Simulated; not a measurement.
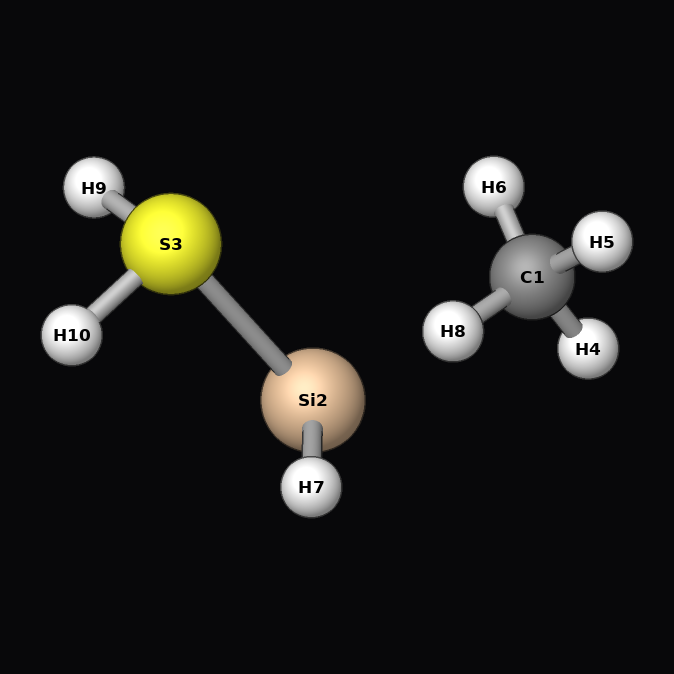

The questions are on Mulliken charges. Charge +1, singlet. Computed geometry: PBE0-D4/def2-TZVP optimisation. No frequency run is at hand to confirm it as a minimum. Method: RKS PBE0-D4/def2-TZVP.

> Which atom carries the highest charge (most positive or least negative)?

H10 (0.26 e).

> And the lowest?

C1 (−0.49 e).

Give the Mulliken charges atom by atom.

| atom | value (e) |
| --- | --- |
| C1 | −0.49 |
| Si2 | 0.15 |
| S3 | −0.04 |
| H4 | 0.20 |
| H5 | 0.22 |
| H6 | 0.19 |
| H7 | 0.07 |
| H8 | 0.18 |
| H9 | 0.25 |
| H10 | 0.26 |

Mulliken values depend strongly on the basis set and can even reverse the polarity of a bond.

Time and hardware: the PBE0-D4/def2-TZVP run behind this (10 atoms in its input) needed 4 min on 2 threads of Arm Neoverse N1. The host was shared, so the time is rough. The program was a development build.
